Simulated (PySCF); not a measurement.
```xyz
4
charge 1, multiplicity 1
At    0.1222    0.1957    0.0000
O    -0.0002   -1.6874   -0.7307
O    -0.0002   -1.6874    0.7307
O    -1.5995    0.8079    0.0000
```

What structure does this define?

The species is AtO₃⁺. This geometry has Cs symmetry. Coordination, clear cases only: 1 At trigonal pyramidal.

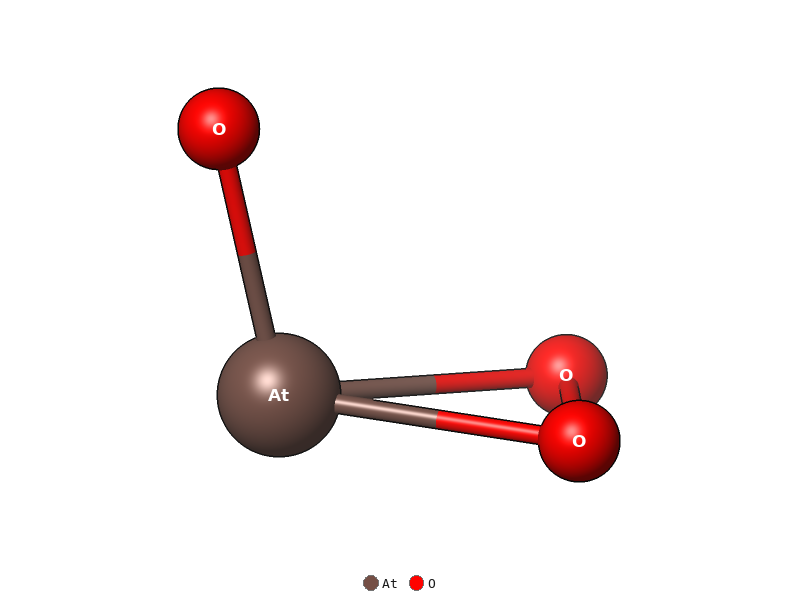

Simulated data, not a measurement (program: PySCF).

The PySCF run behind this (4 atoms in its input) needed 53 s (wall time) on 4 threads of Arm Neoverse V1. The host was shared, so the time is rough.
